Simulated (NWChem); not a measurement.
# A workflow on the pair C2H3FO···GeH2

Wanted: the energy (singlet C2H5FGeO, B97-D/6-31G*), then a single-point energy (singlet C2H3FO, B97-D/6-31G*), then the energy (singlet GeH2, B97-D/6-31G*), then the energy (singlet C2H3FO, B97-D/6-31G*), then the energy (singlet GeH2, B97-D/6-31G*) of C2H5FGeO and its partners. 

Program for the calculation: NWChem 7.3.0.

**1. Starting point**

The species is C2H5FGeO (10 atoms), meant as a singlet with charge 0. The two molecules were placed rigidly side by side, at 0.85 times their contact distance; the pair isn't optimised.

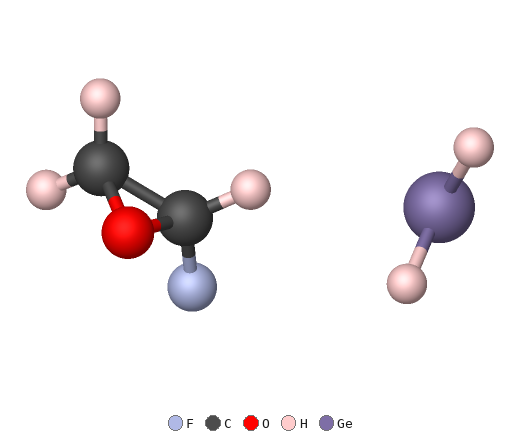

Viewed from a chosen angle; fluorine light blue, carbon dark grey, oxygen red, hydrogen pink, germanium purple.

**2. A single-point energy at B97-D/6-31G(d) (spherical functions) (run 1)**

nw.nw

```
start nw
title "C2H5FGeO B97-D"
memory total 2200 mb
geometry units angstrom noautosym nocenter noautoz
 F     -1.238840    -1.259990    -0.050570
 C     -0.636540    -0.067790    -0.255470
 C      0.662660     0.173310     0.339930
 O      0.476160    -0.098190    -1.061170
 H     -1.374740     0.705710    -0.450470
 H      0.986960     1.181910     0.579030
 H      1.124360    -0.634990     0.898730
 Ge    -4.006370     1.394860    -1.172800
 H     -3.420800     0.683900    -2.474410
 H     -3.876450     2.821910    -1.872000
end
basis spherical bse
 * library 6-31G*
end
dft
 xc becke97-d
 mult 1
 grid fine
 convergence energy 1e-08
 iterations 100
 mulliken
 print low
end
task dft energy
```

Started as:

```console
nwchem nw.nw > nw.out
```

The log of the run, shortened:

```text
[...]
 d= 0,ls=0.0,diis     1  -2331.6512234753 -2.61D+03  1.72D-02  1.06D+00     5.5
[...]
 d= 0,ls=0.0,diis    11  -2331.7782128313 -1.05D-09  2.17D-07  1.10D-09    42.7
         Total DFT energy =    -2331.778212831289
      One electron energy =    -3798.467443588208
           Coulomb energy =     1299.648221592056
    Exchange-Corr. energy =     -111.754120625067
 Nuclear repulsion energy =      278.801779962594
    Dispersion correction =       -0.006650172664
[...]
      Total Density - Mulliken Population Analysis
     ---------------------------------------------
    Atom       Charge   Shell Charges
 -----------   ------   -------------------------------------------------------
    1 F    9     9.29   2.00  0.94  3.32  1.03  1.98  0.02
    2 C    6     5.60   2.00  0.70  1.99  0.36  0.45  0.11
    3 C    6     6.16   2.00  0.70  2.07  0.56  0.77  0.06
    4 O    8     8.40   2.00  0.94  2.86  0.98  1.58  0.04
    5 H    1     0.88   0.55  0.33
    6 H    1     0.83   0.54  0.29
    7 H    1     0.82   0.54  0.28
    8 Ge  32    32.00   2.00  2.00  6.00  2.00  5.99  1.64  1.65  0.23  0.42  6.91  2.88  0.29
    9 H    1     1.00   0.49  0.52
   10 H    1     1.01   0.49  0.52
[...]
```

Wall time 44 s (1 thread of AMD EPYC 7R43 (Zen 3), shared host); peak memory 0.11 GiB.

**3. C2H3FO: a single-point energy at B97-D/6-31G(d) (spherical functions) (run 2)**

c2h3fo.nw

```
start c2h3fo
title "C2H3FO"
memory 2200 mb

geometry noautosym nocenter noautoz
  F     -1.238840    -1.259990    -0.050570
  C     -0.636540    -0.067790    -0.255470
  C      0.662660     0.173310     0.339930
  O      0.476160    -0.098190    -1.061170
  H     -1.374740     0.705710    -0.450470
  H      0.986960     1.181910     0.579030
  H      1.124360    -0.634990     0.898730
end

basis spherical bse
  * library 6-31G*
end

dft
  xc becke97-d
  grid fine
  convergence energy 1e-08
  iterations 100
  mulliken
  noprint "final vectors analysis"
end

task dft
```

Started as:

```console
nwchem c2h3fo.nw > c2h3fo.out
```

The log of the run, shortened:

```text
[...]
          Wavefunction type:  closed shell.
          No. of atoms     :     7
          No. of electrons :    32
[...]
          Charge           :     0
          Spin multiplicity:     1
[...]
          AO basis - number of functions:    62
[...]
              XC Information
              --------------
                   Becke 97-D Method XC Functional
                  Becke 1997-D Exchange Functional  1.000
                Becke 1997-D Correlation Potential  1.000
[...]
 d= 0,ls=0.0,diis     1   -252.7703587434 -3.77D+02  2.33D-02  8.94D-01     1.7
[...]
 d= 0,ls=0.0,diis    10   -252.8742809010 -2.53D-09  9.14D-07  9.94D-09    13.0
         Total DFT energy =     -252.874280901047
      One electron energy =     -593.376818876443
           Coulomb energy =      247.345048252920
    Exchange-Corr. energy =      -30.934119513705
 Nuclear repulsion energy =      124.094778290719
    Dispersion correction =       -0.003169054537
[...]
      Total Density - Mulliken Population Analysis
     ---------------------------------------------
    Atom       Charge   Shell Charges
 -----------   ------   -------------------------------------------------------
    1 F    9     9.29   2.00  0.94  3.32  1.03  1.99  0.02
    2 C    6     5.62   2.00  0.70  1.99  0.36  0.46  0.11
    3 C    6     6.17   2.00  0.70  2.07  0.56  0.78  0.06
    4 O    8     8.41   2.00  0.94  2.86  0.98  1.59  0.04
    5 H    1     0.86   0.55  0.31
    6 H    1     0.84   0.54  0.30
    7 H    1     0.82   0.54  0.29
[...]
```

Run time: 14 s. Hardware: 1 thread of AMD EPYC 7R43 (Zen 3), shared host; peak memory 0.11 GiB.

**4. GeH2: a single-point energy at B97-D/6-31G(d) (spherical functions) (run 3)**

m1.nw

```
start m1
memory 2200 mb

geometry units angstrom noautosym nocenter noautoz
  Ge    -4.006370     1.394860    -1.172800
  H     -3.420800     0.683900    -2.474410
  H     -3.876450     2.821910    -1.872000
end

basis spherical bse
  Ge library 6-31G*
  H library 6-31G*
end

dft
  xc becke97-d
  grid fine
  convergence energy 1e-08
  maxiter 100
  mulliken
  print low
end

task dft energy
```

Started as:

```console
nwchem m1.nw > m1.out
```

The log of the run, shortened:

```text
[...]
 d= 0,ls=0.0,diis     1  -2078.8840136760 -2.10D+03  1.85D-02  1.30D-01     1.4
[...]
 d= 0,ls=0.0,diis     8  -2078.9018206609 -7.23D-11  3.72D-08  1.61D-12     6.2
         Total DFT energy =    -2078.901820660904
      One electron energy =    -2938.908598054391
           Coulomb energy =      919.359994696907
    Exchange-Corr. energy =      -80.826389428177
 Nuclear repulsion energy =       21.473652035997
    Dispersion correction =       -0.000479911239
[...]
      Total Density - Mulliken Population Analysis
     ---------------------------------------------
    Atom       Charge   Shell Charges
 -----------   ------   -------------------------------------------------------
    1 Ge  32    31.98   2.00  2.00  6.00  2.00  5.99  1.64  1.63  0.25  0.40  6.91  2.88  0.29
    2 H    1     1.01   0.49  0.52
    3 H    1     1.01   0.49  0.52
[...]
```

Wall time 7.2 s (1 thread of AMD EPYC 7R43 (Zen 3), shared host); peak memory 0.1 GiB.

**5. C2H3FO among ghost functions: a single-point energy at B97-D/6-31G(d) (spherical functions, with ghost functions) (run 4)**

c2h3fo.nw

```
start c2h3fo
title "C2H3FO"
memory stack 880 mb heap 220 mb global 1100 mb
charge 0
geometry noautosym nocenter noautoz
F     -1.238840    -1.259990    -0.050570
C     -0.636540    -0.067790    -0.255470
C      0.662660     0.173310     0.339930
O      0.476160    -0.098190    -1.061170
H     -1.374740     0.705710    -0.450470
H      0.986960     1.181910     0.579030
H      1.124360    -0.634990     0.898730
bqGe    -4.006370     1.394860    -1.172800
bqH     -3.420800     0.683900    -2.474410
bqH     -3.876450     2.821910    -1.872000
end
basis "ao basis" spherical bse
F library 6-31G*
C library 6-31G*
O library 6-31G*
H library 6-31G*
bqGe library Ge 6-31G*
bqH library H 6-31G*
end
dft
xc becke97-d
grid fine
convergence energy 1e-08
maxiter 100
mulliken
print low
end
task dft energy
```

Started as:

```console
nwchem c2h3fo.nw > c2h3fo.out
```

The log of the run, shortened:

```text
[...]
 d= 0,ls=0.0,diis     1   -252.7709269710 -3.77D+02  1.48D-02  8.96D-01     4.9
[...]
 d= 0,ls=0.0,diis    10   -252.8751207670 -2.64D-09  5.73D-07  9.66D-09    33.7
         Total DFT energy =     -252.875120766968
      One electron energy =     -593.354342677360
           Coulomb energy =      247.319494941465
    Exchange-Corr. energy =      -30.931882267255
 Nuclear repulsion energy =      124.094778290719
    Dispersion correction =       -0.003169054537
[...]
      Total Density - Mulliken Population Analysis
     ---------------------------------------------
    Atom       Charge   Shell Charges
 -----------   ------   -------------------------------------------------------
    1 F    9     9.29   2.00  0.94  3.32  1.03  1.98  0.02
    2 C    6     5.63   2.00  0.70  1.99  0.38  0.46  0.11
    3 C    6     6.16   2.00  0.70  2.07  0.56  0.78  0.06
    4 O    8     8.40   2.00  0.94  2.86  0.98  1.58  0.04
    5 H    1     0.84   0.55  0.29
    6 H    1     0.84   0.54  0.30
    7 H    1     0.82   0.54  0.29
    8 X    0     0.01   0.00  0.00 -0.00  0.00 -0.00 -0.00 -0.00  0.00  0.01 -0.00 -0.00 -0.00
    9 X    0     0.00  -0.00  0.00
   10 X    0    -0.00  -0.00 -0.00
[...]
```

Run time: 35 s. Hardware: 1 thread of AMD EPYC 7R43 (Zen 3), shared host; peak memory 0.11 GiB.

**6. GeH2 among ghost functions: a single-point energy at B97-D/6-31G(d) (spherical functions, with ghost functions) (run 5)**

input.nw

```
START input
TITLE "GeH2 B97-D"
memory stack 880 mb heap 220 mb global 1100 mb

GEOMETRY units angstroms noautosym nocenter noautoz
  Ge   -4.006370    1.394860   -1.172800
  H    -3.420800    0.683900   -2.474410
  H    -3.876450    2.821910   -1.872000
  bqF     -1.238840    -1.259990    -0.050570
  bqC     -0.636540    -0.067790    -0.255470
  bqC      0.662660     0.173310     0.339930
  bqO      0.476160    -0.098190    -1.061170
  bqH     -1.374740     0.705710    -0.450470
  bqH      0.986960     1.181910     0.579030
  bqH      1.124360    -0.634990     0.898730
END

BASIS "ao basis" spherical bse
  Ge library 6-31G*
  H library 6-31G*
  bqF library F 6-31G*
  bqC library C 6-31G*
  bqO library O 6-31G*
  bqH library H 6-31G*
END

DFT
  xc becke97-d
  mult 1
  grid fine
  convergence energy 1e-08
  iterations 100
  mulliken
  noprint "final vectors analysis"
END

TASK dft
```

Started as:

```console
nwchem input.nw > input.out
```

The log of the run, shortened:

```text
[...]
          Wavefunction type:  closed shell.
          No. of atoms     :    10
          No. of electrons :    34
[...]
          Charge           :     0
          Spin multiplicity:     1
[...]
          AO basis - number of functions:    98
[...]
              XC Information
              --------------
                   Becke 97-D Method XC Functional
                  Becke 1997-D Exchange Functional  1.000
                Becke 1997-D Correlation Potential  1.000
[...]
 d= 0,ls=0.0,diis     1  -2078.8841530223 -2.10D+03  6.87D-03  1.31D-01     4.2
[...]
 d= 0,ls=0.0,diis     8  -2078.9019989663 -7.91D-11  3.64D-07  3.07D-10    25.6
         Total DFT energy =    -2078.901998966260
      One electron energy =    -2938.908336100926
           Coulomb energy =      919.359290016826
    Exchange-Corr. energy =      -80.826125006917
 Nuclear repulsion energy =       21.473652035997
    Dispersion correction =       -0.000479911239
[...]
      Total Density - Mulliken Population Analysis
     ---------------------------------------------
    Atom       Charge   Shell Charges
 -----------   ------   -------------------------------------------------------
    1 Ge  32    31.98   2.00  2.00  6.00  2.00  5.99  1.64  1.63  0.24  0.41  6.91  2.88  0.29
    2 H    1     1.01   0.49  0.52
    3 H    1     1.01   0.49  0.52
    4 X    0    -0.00   0.00  0.00 -0.00 -0.00 -0.00 -0.00
    5 X    0     0.00  -0.00  0.00 -0.00 -0.00  0.00 -0.00
    6 X    0     0.00  -0.00 -0.00  0.00  0.00  0.00  0.00
    7 X    0    -0.00   0.00  0.00  0.00 -0.00 -0.00 -0.00
    8 X    0     0.00  -0.00  0.00
    9 X    0    -0.00  -0.00 -0.00
   10 X    0     0.00  -0.00  0.00
[...]
```

It took 27 s on 1 thread of AMD EPYC 7R43 (Zen 3), shared host; peak memory 0.11 GiB.

**7. What came out**

| quantity | value |
| --- | --- |
| run 1, B97-D/6-31G*: total energy | -2331.77821 Eh |
| run 1, B97-D/6-31G*: dispersion energy | -17.46 kJ/mol |
| C2H3FO: total energy | -252.87428 Eh |
| C2H3FO: dipole moment | 1.98 D |
| C2H3FO: dispersion energy | -8.32 kJ/mol |
| GeH2: total energy | -2078.90182 Eh |
| GeH2: dispersion energy | -1.26 kJ/mol |
| C2H3FO among ghost functions: total energy | -252.87512 Eh |
| C2H3FO among ghost functions: dispersion energy | -8.32 kJ/mol |
| GeH2 among ghost functions: total energy | -2078.90200 Eh |
| GeH2 among ghost functions: dipole moment | 0.13 D |
| GeH2 among ghost functions: dispersion energy | -1.26 kJ/mol |
| interaction energy of the rigid parts C2H3FO and GeH2 (parts in their own basis; closest atoms 2.81 Å apart) | -0.057 eV |
| interaction energy of the rigid parts C2H3FO and GeH2 (parts in the whole basis, counterpoise; closest atoms 2.81 Å apart) | -0.030 eV |

The interaction energy of the rigid parts C2H3FO and GeH2 (parts in their own basis; closest atoms 2.81 Å apart) is −0.06 eV (−5.5 kJ/mol): the parts attract. Without counterpoise this holds the superposition error of the basis. The interaction energy of the rigid parts C2H3FO and GeH2 (parts in the whole basis, counterpoise; closest atoms 2.81 Å apart) is −0.03 eV (−0.7 kcal/mol): the parts attract. The basis-set superposition error is 2.7 kJ/mol. Mulliken charges (run 1, B97-D/6-31G*) run from -0.40 on O4 to +0.40 on C2.
